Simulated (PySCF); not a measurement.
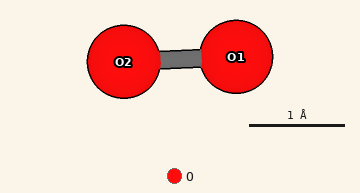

Fig. 1: The input geometry (ball-and-stick view, seen at a tilt; atoms are numbered from 1 in the order of the input). Bond lengths as drawn: O–O 1.19 Å.

# O2: geometry relaxation

- system: O2, multiplicity 3
- method: SVWN5/def2-SVP, UKS (PySCF 2.14.0)

The geometry comes from this level: PBE0-D4/def2-TZVP symmetrised. Figures and captions count atoms from 1; the log counts them from 0 in places.

Input file (run.py):
```python
import numpy
from pyscf import gto, dft, symm
from pyscf.hessian import thermo
from pyscf.geomopt.geometric_solver import kernel as optimise

mol = gto.M(
    atom='''
O      0.000000     0.000000    -0.596403
O      0.000000     0.000000     0.596403
''',
    spin=2,
    basis='def2-svp',
    verbose=3,
    max_memory=1860,
    charge=0,
)

mf = dft.UKS(mol)
mf.xc = 'svwn'
mf.grids.level = 4
mf.conv_tol = 1e-10
converged, mol_eq = optimise(mf, maxsteps=80)
print('converged:', converged)
print(mol_eq.tostring())

mf.reset(mol_eq)
mol = mol_eq
mf.kernel()
e_tot = mf.e_tot
print('E(%s) = %.9f' % ('SVWN5', e_tot))
hess = mf.Hessian().kernel()
modes = thermo.harmonic_analysis(mol, hess)
print('frequencies (1/cm)', numpy.round(modes['freq_wavenumber'], 1))
symm.geom.TOLERANCE = 1e-3  # for the symmetry number
th = thermo.thermo(mf, modes['freq_au'], 298.15, 101325)
thermo.dump_thermo(mol, th)
```

Run on 1 thread of AMD EPYC (Zen 5), 176 GiB of memory available, shared host.

Run as:
```bash
OMP_NUM_THREADS=1 python run.py
```

Log:
```
#|     Arguments passed to driver run_optimizer():      |#
customengine              <pyscf.geomopt.geometric_solver.PySCFEngine object>
maxiter                   80
----------------------------------------------------------
Custom engine selected.
Bonds will be generated from interatomic distances less than 1.20 times sum of covalent radii
6 internal coordinates being used (instead of 6 Cartesians)
Internal coordinate system (atoms numbered from 1):
Distance 1-2
Translation-X 1-2
Translation-Y 1-2
Translation-Z 1-2
Rotation-A 1-2
Rotation-B 1-2
Rotation-C 1-2
<class 'geometric.internal.Distance'> : 1
<class 'geometric.internal.TranslationX'> : 1
<class 'geometric.internal.TranslationY'> : 1
<class 'geometric.internal.TranslationZ'> : 1
<class 'geometric.internal.RotationA'> : 1
<class 'geometric.internal.RotationB'> : 1
<class 'geometric.internal.RotationC'> : 1
> ===== Optimization Info: ====
> Job type: Energy minimization
> Maximum number of optimization cycles: 80
> Initial / maximum trust radius (Angstrom): 0.100 / 0.300
> Convergence Criteria:
> Will converge when all 5 criteria are reached:
>  |Delta-E| < 1.00e-06
>  RMS-Grad  < 3.00e-04
>  Max-Grad  < 4.50e-04
>  RMS-Disp  < 1.20e-03
>  Max-Disp  < 1.80e-03
> === End Optimization Info ===

Geometry optimization cycle 1
Cartesian coordinates (Angstrom)
 Atom        New coordinates             dX        dY        dZ
   O   0.000000   0.000000  -0.596403    0.000000  0.000000  0.000000
   O   0.000000   0.000000   0.596403    0.000000  0.000000  0.000000

WARN: Mole.unit (angstrom) is changed to Bohr

WARN: HOMO -0.23755787795135 >= LUMO -0.237557877951356

converged SCF energy = -149.145081321399  <S^2> = 2.0025663  2S+1 = 3.0017104
--------------- UKS_Scanner gradients ---------------
         x                y                z
0 O    -0.0000000000    -0.0000000000     0.0119471812
1 O     0.0000000000    -0.0000000000    -0.0119471812
----------------------------------------------
cycle 1: E = -149.145081321  dE = -149.145  norm(grad) = 0.0168959
Step    0 : Gradient = 1.195e-02/1.195e-02 (rms/max) Energy = -149.1450813214
Hessian Eigenvalues: 5.00000e-02 5.00000e-02 5.00000e-02 ... 5.00000e-02 5.00000e-02 1.08523e+00

Geometry optimization cycle 2
Cartesian coordinates (Angstrom)
 Atom        New coordinates             dX        dY        dZ
   O   0.000000   0.000000  -0.599316    0.000000  0.000000 -0.002913
   O  -0.000000   0.000000   0.599316   -0.000000  0.000000  0.002913
converged SCF energy = -149.145158933384  <S^2> = 2.0025825  2S+1 = 3.0017212
--------------- UKS_Scanner gradients ---------------
         x                y                z
0 O     0.0000000000     0.0000000000     0.0022223482
1 O    -0.0000000000    -0.0000000000    -0.0022223482
----------------------------------------------
cycle 2: E = -149.145158933  dE = -7.7612e-05  norm(grad) = 0.00314287
Step    1 : Displace = 2.913e-03/2.913e-03 (rms/max) Trust = 1.000e-01 (=) Grad = 2.222e-03/2.222e-03 (rms/max) E (change) = -149.1451589334 (-7.761e-05) Quality = 1.180
Hessian Eigenvalues: 5.00000e-02 5.00000e-02 5.00000e-02 ... 5.00000e-02 5.00000e-02 8.83358e-01

Geometry optimization cycle 3
Cartesian coordinates (Angstrom)
 Atom        New coordinates             dX        dY        dZ
   O  -0.000000  -0.000000  -0.599981   -0.000000 -0.000000 -0.000666
   O   0.000000   0.000000   0.599981    0.000000  0.000000  0.000666
converged SCF energy = -149.145161799842  <S^2> = 2.0025861  2S+1 = 3.0017236
--------------- UKS_Scanner gradients ---------------
         x                y                z
0 O    -0.0000000000    -0.0000000000     0.0000590557
1 O    -0.0000000000     0.0000000000    -0.0000590557
----------------------------------------------
cycle 3: E = -149.1451618  dE = -2.86646e-06  norm(grad) = 8.35174e-05
Step    2 : Displace = 6.657e-04/6.657e-04 (rms/max) Trust = 1.414e-01 (+) Grad = 5.906e-05/5.906e-05 (rms/max) E (change) = -149.1451617998 (-2.866e-06) Quality = 1.025
Hessian Eigenvalues: 5.00000e-02 5.00000e-02 5.00000e-02 ... 5.00000e-02 5.00000e-02 8.59884e-01

Geometry optimization cycle 4
Cartesian coordinates (Angstrom)
 Atom        New coordinates             dX        dY        dZ
   O   0.000000  -0.000000  -0.600000    0.000000  0.000000 -0.000018
   O   0.000000   0.000000   0.600000    0.000000 -0.000000  0.000018
converged SCF energy = -149.145161801916  <S^2> = 2.0025862  2S+1 = 3.0017237
--------------- UKS_Scanner gradients ---------------
         x                y                z
0 O    -0.0000000000     0.0000000000     0.0000003056
1 O    -0.0000000000     0.0000000000    -0.0000003056
----------------------------------------------
cycle 4: E = -149.145161802  dE = -2.0743e-09  norm(grad) = 4.32137e-07
```

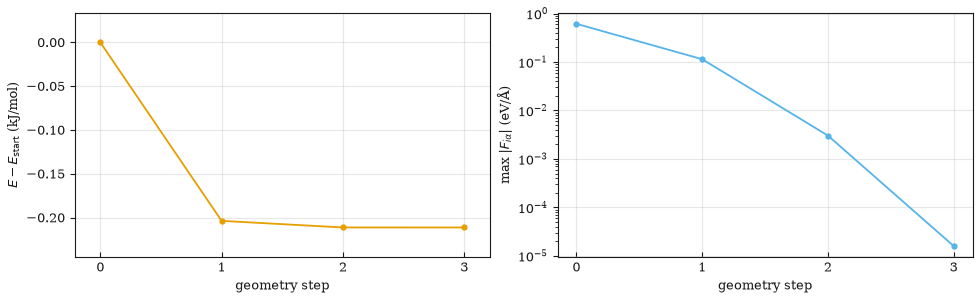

Fig. 2: Progress of the relaxation, step by step (steps are counted from 0). The atoms keep their places after the best rigid fit (all moves are under 0.005 Å). Distances before and after: O1–O2 1.193 → 1.200 Å. After 3 geometry steps the energy has fallen by 0.21 kJ/mol. The largest force component goes from 0.61 to under 0.0001 eV/Å. (Atoms are counted from 1 in the order of the input.)

```
Step    3 : Displace = 1.817e-05/1.817e-05 (rms/max) Trust = 2.000e-01 (+) Grad = 3.056e-07/3.056e-07 (rms/max) E (change) = -149.1451618019 (-2.074e-09) Quality = 1.023
Hessian Eigenvalues: 5.00000e-02 5.00000e-02 5.00000e-02 ... 5.00000e-02 5.00000e-02 8.59884e-01
Converged! =D

converged: True
O           0.00000000       -0.00000000       -0.59999966
O           0.00000000        0.00000000        0.59999966

WARN: HOMO -0.239016575517122 >= LUMO -0.239016575517126

converged SCF energy = -149.145161801916  <S^2> = 2.0025862  2S+1 = 3.0017237
E(SVWN5) = -149.145161802
frequencies (1/cm) [1680.9]
temperature 298.1500 [K]
pressure 101325.00 [Pa]
Rotational constants [GHz] inf 43.87250 43.87250
Symmetry number 2
Zero-point energy (ZPE) 0.00383 [Eh]   10054.149 [J/mol]
                           tot       elec      trans        rot        vib
Entropy [J/mol/K]       204.859      9.134    151.969     43.733      0.023
Cv [J/mol/K]             20.950      0.000     12.472      8.314      0.164
Cp [J/mol/K]             29.265      0.000     20.786      8.314      0.164
Internal energy [J/mol]                      3718.434   2478.956  10060.184
Internal energy [Eh]   -149.13897  -149.14516
Enthalpy [J/mol]                             6197.391   2478.956  10060.184
Enthalpy [Eh]          -149.13803
Gibbs free energy [J/mol]                  -39112.055 -10560.040  10053.405
Gibbs free energy [Eh] -149.16129
```

Trajectory as extended XYZ (Å, eV, eV/Å), 4 frames, from step=0 to step=3:
```
2
Properties=species:S:1:pos:R:3:forces:R:3 step=0 energy=-4058.44441
O     0.0000    0.0000   -0.5964    0.0000   0.0000  -0.6143
O     0.0000    0.0000    0.5964    0.0000   0.0000   0.6143
2
Properties=species:S:1:pos:R:3:forces:R:3 step=1 energy=-4058.44653
O     0.0000    0.0000   -0.5993    0.0000   0.0000  -0.1143
O     0.0000    0.0000    0.5993    0.0000   0.0000   0.1143
2
Properties=species:S:1:pos:R:3:forces:R:3 step=2 energy=-4058.44660
O     0.0000    0.0000   -0.6000    0.0000   0.0000  -0.0030
O     0.0000    0.0000    0.6000    0.0000   0.0000   0.0030
2
Properties=species:S:1:pos:R:3:forces:R:3 step=3 energy=-4058.44660
O     0.0000    0.0000   -0.6000    0.0000   0.0000   0.0000
O     0.0000    0.0000    0.6000    0.0000   0.0000   0.0000
```

Summary:

| quantity | value |
| --- | --- |
| outcome | converged |
| total energy | −149.145162 hartree |
| basis functions | 28 |
| ⟨S²⟩ | 2.003 |
| zero-point energy | 0.003829 hartree |
| dipole moment | 0.00 D |
| wavenumbers, lowest and highest | 1681 cm⁻¹ |
| wall time | 4.5 s |
| peak memory | 0.36 GiB |
